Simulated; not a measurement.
## La on Hf(0001): change of the work function

How does La on the fcc site change the work function of Hf(0001) as the layer fills?

Main program and level: unnamed code; plane-wave DFT, PBE, built-in PAW.

### Step 1. Set-up

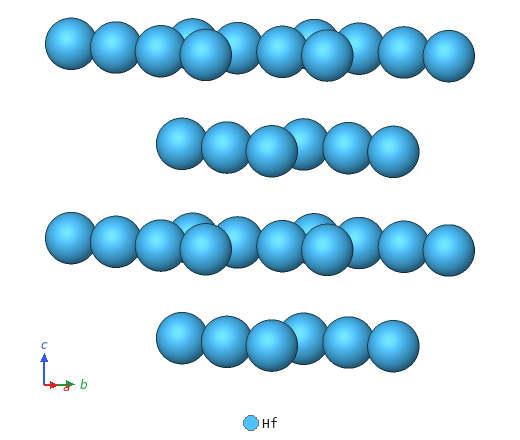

The starting structure, seen from the side, with the c axis up (hafnium blue). 3×2×1 cells are drawn. Some periodic images of atoms are drawn too.

The cell holds 4 atoms: 4 Hf. Cell: a = 3.200 Å, b = 3.200 Å, c = 25.594 Å, α = 90.0°, β = 90.0°, γ = 60.0°. Vacuum lies along c.

### Step 2. The clean slab

The bare slab comes first, as the zero from which every change is counted. The two lowest layers are held at bulk places and the upper ones relax. The dipole correction removes the false field that a one-sided slab makes across the periodic vacuum, so each face gets a flat vacuum level of its own.

input.yaml reads:

```yaml
crystal:
  lattice:
    - [3.2, 0.0, 0.0]
    - [1.6, 2.7712812921, 0.0]
    - [0.0, 0.0, 25.5936]
  atoms:
    - { symbol: Hf, position: [0.6666666667, 0.6666666667, 0.3516504126] }
    - { symbol: Hf, position: [0.0, 0.0, 0.4505501375] }
    - { symbol: Hf, position: [0.6666666667, 0.6666666667, 0.5494498625] }
    - { symbol: Hf, position: [0.0, 0.0, 0.6483495874] }
kpoints:
  mp_grid: { grid: [12, 12, 1] }
hamiltonian:
  xc: pbe
scf:
  occupations: { method: fermi_dirac, width: 0.1 }
  convergence: { dr2_threshold: 1.0e-08 }
efield:
  axis: 3
  dipole_correction: true
  ramp_position: 0.97
  ramp_width: 0.06
relax:
  f_tol: 0.02
  max_steps: 60
  constraints: [{ sites: [0, 1] }]
output:
  write_potential: true
  write_density: true
  volumetric_format: npy
```

On the command line:

```sh
$ dft run input.yaml --threads 4 --pin off --max-ram 16384MiB --backend cpu --events-out ev --progress --plain --runs-dir out
```

Numbers of over 12 decimals in the logs are rounded to 6 here.

The log of the run:

```text
Engine: dft, aarch64-unknown-linux-gnu
Pseudopotentials: kind: paw
Pseudopotential: Hf, paw, valence charge 26, recommended cutoff 420 eV (normal), Hf.paw
Functional definition: PBE
  parameter kappa = 0.804
  parameter beta = 0.066725
  exchange = pbe_x(kappa = kappa, mu = beta*pi^2/3)
  correlation = pbe_c(beta = beta)
Crystal: 4 atoms, lattice volume = 226.967 Å³
Basis set: ecut = 420 eV, 4501 PW (Γ), exchange–correlation on 48×48×360 points (8 copies of the dense FFT grid, shifted against one another)
Bands: 63, of which v1, the nominal top of the filled ones, is band 52 counted from 1 (51 counted from 0)
Symmetry: 6 space group operations
k-points: 19 of 144 (time reversal used)
Non-local potential: Hf, projectors of the file, l = 0: 3, l = 1: 2, l = 2: 2, l = 3: 3
PAW form: soft (Blöchl's): semilocal exchange-correlation on the pseudo side does not see the compensation charge
PAW one-centre angular grid: Hf, 590 points (default); XC on 64 Gauss nodes
Initial density: superposition of atomic densities (neutral atoms: chi_scale 0, normalization atom), corrected by the library's trained network
Initial wavefunctions: pseudopotential atomic-orbital guess
Functional: x = pbe(κ = 0.804, μ = 0.219515), c = pbe(β = 0.066725)
SCF iter   1: F=—  HF=-62883.574226 eV  |F-HF|=—  |Δ(HF+E_count)|=         —  Δρ=6.91e-3  dr2=2.48e0  ethr=1.77e-3  p=0.000 e·Å  D=2.71e-14 V/Å  ΔV_dip=-0.00 eV  dr2_dipole=5.24e-7  V_vac-E_F(+/−)=4.47/4.47 eV  ⟨swp⟩=5.7  Hψ=3956  notcnv=0
efield: sawtooth ramp at fractional position 0.9700 (set: `efield.ramp_position`, or a place that a band, a saddle search or an elastic batch's reference lends), width 0.0600; the density the first Hamiltonian is built on has a dipole p = 0.000 e·Å; the dipole correction subtracts the counter field D = 2.71e-14 V/Å, which shifts the + side's vacuum level by -0.00 eV against the − side's; the planar-averaged density in the ramp window peaks in size at 2.6e-5 e/Å³
preconditioner: auto → LDOS  [metal: Δε(μ)=0.011 eV  Ē_g=17.068 eV  σ=0.100 eV  W_gap=0.03  n_scr=60 (ndim 8)  ℏωp=24.1 eV  f_vac=0.553  D(μ)=6.26/eV (n_scr^D=18)  β→1.0]
SCF iter   2: F=—  HF=-62883.510512 eV  |F-HF|=—  |Δ(HF+E_count)|=   6.37e-2  Δρ=2.12e-3  dr2=5.30e-2  ethr=1.77e-3  p=-0.000 e·Å  D=-3.82e-6 V/Å  ΔV_dip=0.00 eV  dr2_dipole=6.74e-7  V_vac-E_F(+/−)=4.35/4.35 eV  ⟨swp⟩=2.1  Hψ=1531  notcnv=0  defer=7
SCF iter   3: F=—  HF=-62883.507732 eV  |F-HF|=—  |Δ(HF+E_count)|=   2.78e-3  Δρ=1.29e-3  dr2=1.82e-2  ethr=5.10e-5  p=0.000 e·Å  D=2.75e-6 V/Å  ΔV_dip=-0.00 eV  dr2_dipole=1.17e-7  V_vac-E_F(+/−)=4.38/4.38 eV  ⟨swp⟩=2.0  Hψ=2304  notcnv=0  defer=7
SCF iter   4: F=—  HF=-62883.506374 eV  |F-HF|=—  |Δ(HF+E_count)|=   1.36e-3  Δρ=3.13e-4  dr2=1.35e-3  ethr=1.75e-5  p=0.000 e·Å  D=1.63e-6 V/Å  ΔV_dip=-0.00 eV  dr2_dipole=2.59e-8  V_vac-E_F(+/−)=4.37/4.37 eV  ⟨swp⟩=1.8  Hψ=1505  notcnv=0  defer=7
SCF iter   5: F=—  HF=-62883.506585 eV  |F-HF|=—  |Δ(HF+E_count)|=   2.11e-4  Δρ=1.18e-4  dr2=3.29e-5  ethr=1.30e-6  p=0.000 e·Å  D=8.47e-7 V/Å  ΔV_dip=-0.00 eV  dr2_dipole=1.09e-8  V_vac-E_F(+/−)=4.36/4.36 eV  ⟨swp⟩=1.8  Hψ=1734  notcnv=0  defer=7
SCF iter   6: F=—  HF=-62883.506637 eV  |F-HF|=—  |Δ(HF+E_count)|=   5.19e-5  Δρ=4.63e-5  dr2=7.25e-6  ethr=3.16e-8  p=0.000 e·Å  D=5.79e-7 V/Å  ΔV_dip=-0.00 eV  dr2_dipole=1.52e-8  V_vac-E_F(+/−)=4.36/4.36 eV  ⟨swp⟩=2.2  Hψ=2138  notcnv=0  defer=7
SCF iter   7: F=—  HF=-62883.506507 eV  |F-HF|=—  |Δ(HF+E_count)|=   1.30e-4  Δρ=1.59e-5  dr2=7.02e-7  ethr=6.97e-9  p=0.000 e·Å  D=3.08e-7 V/Å  ΔV_dip=-0.00 eV  dr2_dipole=4.33e-9  V_vac-E_F(+/−)=4.36/4.36 eV  ⟨swp⟩=2.1  Hψ=2094  notcnv=0  defer=7
SCF iter   8: F=—  HF=-62883.506508 eV  |F-HF|=—  |Δ(HF+E_count)|=   1.20e-6  Δρ=6.71e-6  dr2=1.23e-7  ethr=6.75e-10  p=0.000 e·Å  D=2.18e-7 V/Å  ΔV_dip=-0.00 eV  dr2_dipole=8.53e-10  V_vac-E_F(+/−)=4.36/4.36 eV  ⟨swp⟩=2.1  Hψ=2101  notcnv=0  defer=7
SCF iter   9: F=—  HF=-62883.506508 eV  |F-HF|=—  |Δ(HF+E_count)|=   2.68e-7  Δρ=2.35e-6  dr2=1.92e-8  ethr=1.18e-10  p=0.000 e·Å  D=1.16e-7 V/Å  ΔV_dip=-0.00 eV  dr2_dipole=6.93e-14  V_vac-E_F(+/−)=4.36/4.36 eV  ⟨swp⟩=2.1  Hψ=2128  notcnv=0  defer=7
SCF iter  10: F=-62883.506508 eV  HF=-62883.506508 eV  |F-HF|=1.14e-8  |Δ(HF+E_count)|=   5.79e-8  Δρ=9.35e-7  dr2=3.60e-9  ethr=9.62e-12  p=0.000 e·Å  D=6.53e-8 V/Å  ΔV_dip=-0.00 eV  dr2_dipole=3.71e-14  V_vac-E_F(+/−)=4.36/4.36 eV  ⟨swp⟩=9.3  Hψ=8899  notcnv=0
SCF 1 converged in 10 iterations: F = -62883.506508 eV  dr2 = 3.60e-9
  greatest PAW one-centre occupation: 0.999 electrons in one spin orbital (limit 2), on the Hf atom at site 0 (counted from 0), in its partial waves of l = 0
relax step   1: F+E_penalty+E_count = -62883.50650814 eV  Δ(F+E_penalty+E_count) = +0.000e0 eV  max|allowed force component| = 8.192e-1 eV/Å  Δτ_max = 0.0000 Å  (10 SCF iters, accepted)
Initial density: handed on by an earlier stage of this run
Initial wavefunctions: those handed on with the density
SCF iter   1: F=—  HF=-62883.670937 eV  |F-HF|=—  |Δ(HF+E_count)|=         —  Δρ=9.48e-3  dr2=3.84e0  ethr=3.10e-3  p=0.000 e·Å  D=6.60e-8 V/Å  ΔV_dip=-0.00 eV  dr2_dipole=9.17e-1  V_vac-E_F(+/−)=4.38/4.38 eV  ⟨swp⟩=4.2  Hψ=2490  notcnv=0  defer=4
efield: sawtooth ramp at fractional position 0.9700 (set: `efield.ramp_position`, or a place that a band, a saddle search or an elastic batch's reference lends), width 0.0600; the density the first Hamiltonian is built on has a dipole p = 0.000 e·Å; the dipole correction subtracts the counter field D = 6.60e-8 V/Å, which shifts the + side's vacuum level by -0.00 eV against the − side's; the planar-averaged density in the ramp window peaks in size at 1.4e-7 e/Å³
preconditioner: auto → LDOS  [metal: Δε(μ)=0.008 eV  Ē_g=17.092 eV  σ=0.100 eV  W_gap=0.02  n_scr=60 (ndim 8)  ℏωp=24.1 eV  f_vac=0.557  D(μ)=5.33/eV (n_scr^D=16)  β→1.0]
SCF iter   2: F=—  HF=-62883.538296 eV  |F-HF|=—  |Δ(HF+E_count)|=   1.33e-1  Δρ=5.98e-3  dr2=4.50e-1  ethr=3.10e-3  p=0.009 e·Å  D=7.20e-3 V/Å  ΔV_dip=-0.18 eV  dr2_dipole=3.63e-2  V_vac-E_F(+/−)=4.18/4.36 eV  ⟨swp⟩=2.5  Hψ=1712  notcnv=0  defer=10
SCF iter   3: F=—  HF=-62883.508561 eV  |F-HF|=—  |Δ(HF+E_count)|=   2.97e-2  Δρ=2.78e-3  dr2=4.73e-2  ethr=4.33e-4  p=0.006 e·Å  D=4.46e-3 V/Å  ΔV_dip=-0.11 eV  dr2_dipole=3.42e-5  V_vac-E_F(+/−)=4.27/4.38 eV  ⟨swp⟩=3.0  Hψ=2355  notcnv=0  defer=10
[...]
SCF iter   7: F=—  HF=-62883.565817 eV  |F-HF|=—  |Δ(HF+E_count)|=   2.18e-6  Δρ=1.74e-5  dr2=7.22e-7  ethr=1.52e-8  p=0.002 e·Å  D=1.44e-3 V/Å  ΔV_dip=-0.04 eV  dr2_dipole=8.37e-8  V_vac-E_F(+/−)=4.34/4.38 eV  ⟨swp⟩=2.1  Hψ=2209  notcnv=0  defer=8
SCF iter   8: F=—  HF=-62883.565680 eV  |F-HF|=—  |Δ(HF+E_count)|=   1.37e-4  Δρ=6.75e-6  dr2=4.18e-7  ethr=6.94e-10  p=0.002 e·Å  D=1.36e-3 V/Å  ΔV_dip=-0.03 eV  dr2_dipole=1.31e-7  V_vac-E_F(+/−)=4.34/4.38 eV  ⟨swp⟩=2.2  Hψ=2159  notcnv=0  defer=8
SCF iter   9: F=—  HF=-62883.565680 eV  |F-HF|=—  |Δ(HF+E_count)|=   1.20e-7  Δρ=2.37e-6  dr2=6.97e-8  ethr=4.02e-10  p=0.002 e·Å  D=1.34e-3 V/Å  ΔV_dip=-0.03 eV  dr2_dipole=2.16e-8  V_vac-E_F(+/−)=4.34/4.38 eV  ⟨swp⟩=2.3  Hψ=1598  notcnv=0  defer=8
SCF iter  10: F=—  HF=-62883.565680 eV  |F-HF|=—  |Δ(HF+E_count)|=   2.58e-8  Δρ=9.36e-7  dr2=2.09e-8  ethr=6.70e-11  p=0.002 e·Å  D=1.33e-3 V/Å  ΔV_dip=-0.03 eV  dr2_dipole=7.64e-9  V_vac-E_F(+/−)=4.34/4.38 eV  ⟨swp⟩=2.1  Hψ=1661  notcnv=0  defer=8
SCF iter  11: F=-62883.565680 eV  HF=-62883.565680 eV  |F-HF|=6.62e-10  |Δ(HF+E_count)|=   3.39e-9  Δρ=3.51e-7  dr2=1.45e-9  ethr=9.62e-12  p=0.002 e·Å  D=1.32e-3 V/Å  ΔV_dip=-0.03 eV  dr2_dipole=2.40e-10  V_vac-E_F(+/−)=4.34/4.38 eV  ⟨swp⟩=9.8  Hψ=9095  notcnv=0
SCF 3 converged in 11 iterations: F = -62883.565680 eV  dr2 = 1.45e-9
relax step   3: F+E_penalty+E_count = -62883.56567999 eV  Δ(F+E_penalty+E_count) = -5.917e-2 eV  max|allowed force component| = 1.717e-1 eV/Å  Δτ_max = 0.0893 Å  (11 SCF iters, accepted)
[...]
relax step   4: F+E_penalty+E_count = -62883.56763627 eV  Δ(F+E_penalty+E_count) = -1.956e-3 eV  max|allowed force component| = 4.706e-2 eV/Å  Δτ_max = 0.0184 Å  (8 SCF iters, accepted)
SCF iter   1: F=—  HF=-62883.568121 eV  |F-HF|=—  |Δ(HF+E_count)|=         —  Δρ=3.45e-4  dr2=2.61e-3  ethr=5.67e-5  p=0.003 e·Å  D=2.04e-3 V/Å  ΔV_dip=-0.05 eV  dr2_dipole=3.65e-5  V_vac-E_F(+/−)=4.33/4.38 eV  ⟨swp⟩=2.0  Hψ=1658  notcnv=0  defer=9
efield: sawtooth ramp at fractional position 0.9700 (set: `efield.ramp_position`, or a place that a band, a saddle search or an elastic batch's reference lends), width 0.0600; the density the first Hamiltonian is built on has a dipole p = 0.003 e·Å; the dipole correction subtracts the counter field D = 2.04e-3 V/Å, which shifts the + side's vacuum level by -0.05 eV against the − side's; the planar-averaged density in the ramp window peaks in size at 1.6e-7 e/Å³
preconditioner: auto → LDOS  [metal: Δε(μ)=0.009 eV  Ē_g=17.042 eV  σ=0.100 eV  W_gap=0.02  n_scr=60 (ndim 8)  ℏωp=24.1 eV  f_vac=0.554  D(μ)=6.18/eV (n_scr^D=18)  β→1.0]
SCF iter   2: F=—  HF=-62883.567979 eV  |F-HF|=—  |Δ(HF+E_count)|=   1.42e-4  Δρ=1.79e-4  dr2=3.66e-4  ethr=2.51e-6  p=0.002 e·Å  D=1.74e-3 V/Å  ΔV_dip=-0.04 eV  dr2_dipole=1.22e-5  V_vac-E_F(+/−)=4.34/4.38 eV  ⟨swp⟩=2.0  Hψ=1515  notcnv=0  defer=9
SCF iter   3: F=—  HF=-62883.567967 eV  |F-HF|=—  |Δ(HF+E_count)|=   1.25e-5  Δρ=8.58e-5  dr2=3.95e-5  ethr=3.52e-7  p=0.002 e·Å  D=1.86e-3 V/Å  ΔV_dip=-0.05 eV  dr2_dipole=3.65e-8  V_vac-E_F(+/−)=4.33/4.38 eV  ⟨swp⟩=2.0  Hψ=2093  notcnv=0  defer=9
SCF iter   4: F=—  HF=-62883.567971 eV  |F-HF|=—  |Δ(HF+E_count)|=   4.31e-6  Δρ=2.41e-5  dr2=7.73e-6  ethr=3.79e-8  p=0.002 e·Å  D=1.84e-3 V/Å  ΔV_dip=-0.05 eV  dr2_dipole=2.66e-6  V_vac-E_F(+/−)=4.33/4.38 eV  ⟨swp⟩=2.0  Hψ=2095  notcnv=0  defer=9
SCF iter   5: F=—  HF=-62883.567835 eV  |F-HF|=—  |Δ(HF+E_count)|=   1.36e-4  Δρ=9.27e-6  dr2=2.80e-7  ethr=7.43e-9  p=0.002 e·Å  D=1.84e-3 V/Å  ΔV_dip=-0.05 eV  dr2_dipole=1.37e-9  V_vac-E_F(+/−)=4.33/4.38 eV  ⟨swp⟩=2.0  Hψ=1657  notcnv=0  defer=9
SCF iter   6: F=—  HF=-62883.567835 eV  |F-HF|=—  |Δ(HF+E_count)|=   7.87e-8  Δρ=3.23e-6  dr2=5.28e-8  ethr=2.69e-10  p=0.002 e·Å  D=1.85e-3 V/Å  ΔV_dip=-0.05 eV  dr2_dipole=4.35e-9  V_vac-E_F(+/−)=4.33/4.38 eV  ⟨swp⟩=2.0  Hψ=2116  notcnv=0  defer=9
SCF iter   7: F=—  HF=-62883.567835 eV  |F-HF|=—  |Δ(HF+E_count)|=   3.57e-8  Δρ=1.30e-6  dr2=1.03e-8  ethr=9.62e-12  p=0.002 e·Å  D=1.86e-3 V/Å  ΔV_dip=-0.05 eV  dr2_dipole=3.94e-10  V_vac-E_F(+/−)=4.33/4.38 eV  ⟨swp⟩=10.3  Hψ=9635  notcnv=0
SCF iter   8: F=-62883.567835 eV  HF=-62883.567835 eV  |F-HF|=5.09e-11  |Δ(HF+E_count)|=   6.89e-9  Δρ=5.25e-7  dr2=1.69e-9  ethr=9.62e-12  p=0.002 e·Å  D=1.86e-3 V/Å  ΔV_dip=-0.05 eV  dr2_dipole=5.32e-10  V_vac-E_F(+/−)=4.33/4.38 eV  ⟨swp⟩=9.7  Hψ=8498  notcnv=0
SCF 5 converged in 8 iterations: F = -62883.567835 eV  dr2 = 1.69e-9
relax step   5: F+E_penalty+E_count = -62883.56783470 eV  Δ(F+E_penalty+E_count) = -1.984e-4 eV  max|allowed force component| = 1.704e-3 eV/Å  Δτ_max = 0.0094 Å  (8 SCF iters, accepted)
NSCF: frozen V_eff on 19 k-points
the band table was solved once a step of the walk had ended and its energy, with any forces and stress, was formed, with the checks that follow a solve (5245 applications of the Hamiltonian). They found nothing against the state; the energy, forces and stress were not computed again (output.eigenvalues in the input reference)
WARN: The output density's exchange-correlation potential varies sharply where the density is thin. Do not read a vacuum level from v_tot or v_xc, or from such a field of the output density. On a cell that repeats whose density bears no net charge and no dipole along the vacuum's axis use v_es (v_loc + v_h of the components); under efield.dipole_correction with no amplitude use v_es + v_field, which holds any externa [...]
SCF converged after 8 iterations
Free energy (F): -62883.567835 eV
Harris-Foulkes:  -62883.567835 eV  (|F-HF|=5.09e-11)
Internal energy: -62883.372085 eV  (E = F + TS)
E sigma→0 (E₀):  -62883.469960 eV
Entropy (-TS):   -0.195750 eV (-48.937 meV/atom)
Fermi energy:    5.322127 eV
Dipole field:    D = 0.001891 V/Å  (p = 0.002372 e·Å, saw-weighted, corrected)
Work function:   Φ+ = 4.3323 eV   Φ− = 4.3807 eV
Levels:          The Fermi level and band energies are counted from a zero that moves with the ramp; work functions are not
--- Per-component energies (eV) ---
  E_band       = -1375.554868
  E_kinetic    = 1692.852933
  E_local      = -198039.683772  (includes V_loc(G=0)·N_el)
  E_nonlocal   = -4977.793772
  E_hartree    = 97660.541322
  E_xc         = -1197.750381
  E_vxc        = -1061.044369  (∫ρ·V_xc dr)
  E_paw        = -27710.418735  (= ΣΔE_a)
  E_vpaw       = 5689.037659  (= ΣTr[D̂ρ^β])
  E_aug_tail   = -0.000005  (compensation charges beyond the density's cutoff)
  E_efield     = 0.000002  (sawtooth field / dipole correction)
  E_vefield    = -0.003193  (∫n·V_field dr)
  E_ewald      = 69688.880323
  E_smearing   = -0.195750  (= −TS)
  E_closure    = -0.000000  (closes the sum)
  Σ components = -62883.567835   (vs F -62883.567835, Δ=0.00e0)
--- Forces (eV/Å), atoms counted from 1 ---
  atom   1  Hf    -0.00000000     0.00000000     0.66028476
  atom   2  Hf     0.00000000    -0.00000000    -0.65727949
  atom   3  Hf    -0.00000000     0.00000000    -0.00130238
  atom   4  Hf     0.00000000    -0.00000000    -0.00170409
  max |Σ_I F_I| component: 1.19e-6 eV/Å
--- Band table (eV; the first three rows and the last of 19) ---
  k-point 0: bands = [... 48 lower, 5.0697, 5.3423, 5.7534, 6.0479, 6.3967, 6.3967, 6.4979, 6.4979, ... 7 higher]
  k-point 1: bands = [... 48 lower, 4.9871, 5.2870, 5.5948, 5.9285, 6.2135, 6.2357, 6.5548, 6.5574, ... 7 higher]
  k-point 2: bands = [... 48 lower, 4.6880, 4.9972, 5.1933, 5.5914, 5.7265, 5.9912, 6.3752, 6.6642, ... 7 higher]
  k-point 18: bands = [... 48 lower, 4.0352, 4.2042, 4.2896, 5.2805, 5.3081, 5.4817, 5.5196, 5.7372, ... 7 higher]
--- Relaxed structure (5 steps of the walk, 4 accepted, 0 SCFs on fresh bases) ---
  F+E_penalty+E_count = -62883.56783470 eV   max|allowed force component| = 1.704e-3 eV/Å
  atoms:
    - { symbol: Hf, position: [0.666667, 0.666667, 0.3516504126] }
    - { symbol: Hf, position: [0.0, 0.0, 0.4505501375] }
    - { symbol: Hf, position: [0.666667, 0.666667, 0.553686] }
    - { symbol: Hf, position: [0, 0, 0.646654] }
```

Run time: 34 s. Hardware: 4 threads of Arm Neoverse V1, shared host; peak memory 0.71 GiB.

Relaxation path:

| step | energy less that of the first step (eV) | largest force component (eV/Å) |
| --- | --- | --- |
| 1 | 0.0000 | 0.8192 |
| 2 | 0.0064 | 1.1135 |
| 3 | -0.0592 | 0.1717 |
| 4 | -0.0611 | 0.0471 |
| 5 | -0.0613 | 0.0017 |

Relaxation step 2 was tried and not accepted.

The run keeps the 6 symmetry operations that it works with, so distortions that break them were not tested.

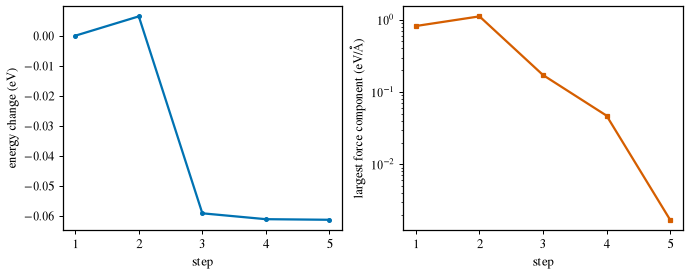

Energy and largest force along the relaxation.

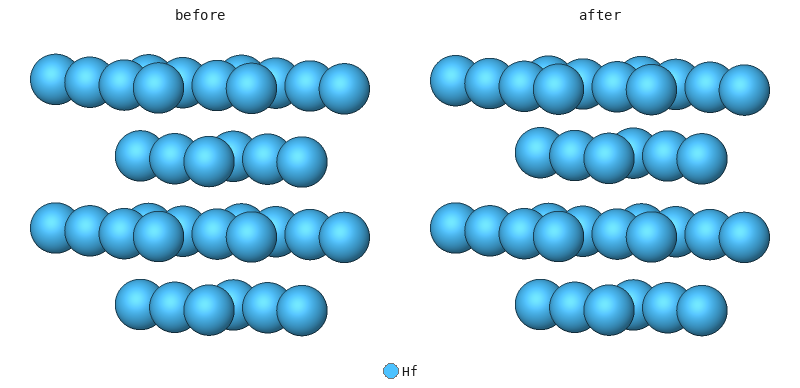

The structure before and after the relaxation, drawn at the same scale.

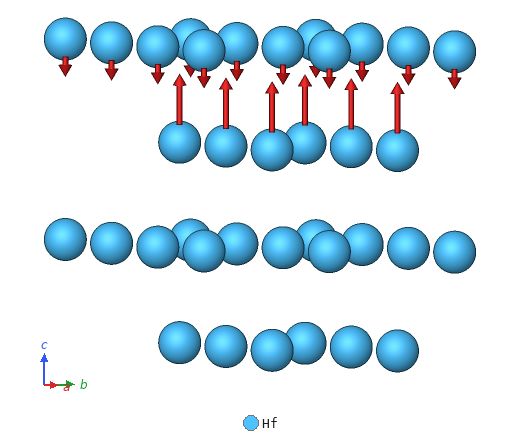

Displacements in the relaxation, exaggerated; the longest in the cell stands for 0.11 Å. 3×2×1 cells are drawn. Some periodic images of atoms are drawn too.

The atoms that moved most (Å):

| atom | dx | dy | dz | length |
| --- | --- | --- | --- | --- |
| Hf3 | 0.000 | 0.000 | 0.108 | 0.108 |
| Hf4 | 0.000 | 0.000 | -0.043 | 0.043 |

The relaxed structure:

```xyz
4
Lattice="3.2000 0.0000 0.0000 1.6000 2.7713 0.0000 0.0000 0.0000 25.5936" Properties=species:S:1:pos:R:3
Hf    3.2000    1.8475    9.0000
Hf    0.0000    0.0000   11.5312
Hf    3.2000    1.8475   14.1708
Hf    0.0000    0.0000   16.5502
```

This step gave:

```yaml
energy_at_zero_smearing: -62883.4700 eV
work_function_upper_face: 4.332 eV
work_function_lower_face: 4.381 eV
dipole_along_the_normal: 0.002372 e·Å
step_between_the_vacuum_levels: -0.04841 eV
```

Running mean over 2.5312 Å of the planar mean; the ramp of the sawtooth is left out. Electron's electrostatic potential energy less the Fermi level against z:

| z (Å) | electron's electrostatic potential energy less the Fermi level (eV) |
| --- | --- |
| 3 | 4.38 |
| 4 | 4.38 |
| 5 | 4.35 |
| 6 | 4.13 |
| 7 | 2.31 |
| 8 | -4.04 |
| 9 | -7.41 |
| 10 | -7.30 |
| 11 | -7.26 |
| 12 | -7.07 |
| 13 | -6.68 |
| 14 | -7.23 |
| 15 | -8.07 |
| 16 | -7.96 |
| 17 | -6.75 |
| 18 | -0.937 |
| 19 | 3.51 |
| 20 | 4.24 |
| 21 | 4.32 |
| 22 | 4.33 |

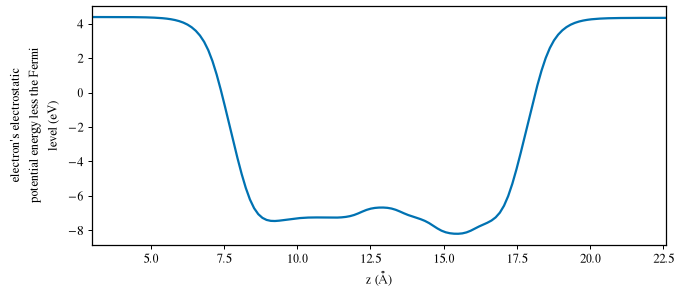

Electron's electrostatic potential energy less the Fermi level, plotted against z.

The relaxation took 5 steps and lowered the energy by 0.061 eV; the largest force on the free atoms ends at 0.0017 eV/Å.

The work function of the upper face is 4.33 eV.

(Continued in part 2 of 3.)

[Logs are printed without paths, hosts, clocks, repeated set-up lines and the standing remarks that a program may print on its own settings, such as how far it seeks lower states.]

[Hosts, paths, dates, database ids (printed as entryN), source tags and the programs' standing remarks are cut or masked in the printed files.]

[Maps of the electrostatic potential energy from the program leave out the sawtooth potential of an applied field or a dipole correction, so their vacuum need not be flat; planar profiles and work functions include it.]
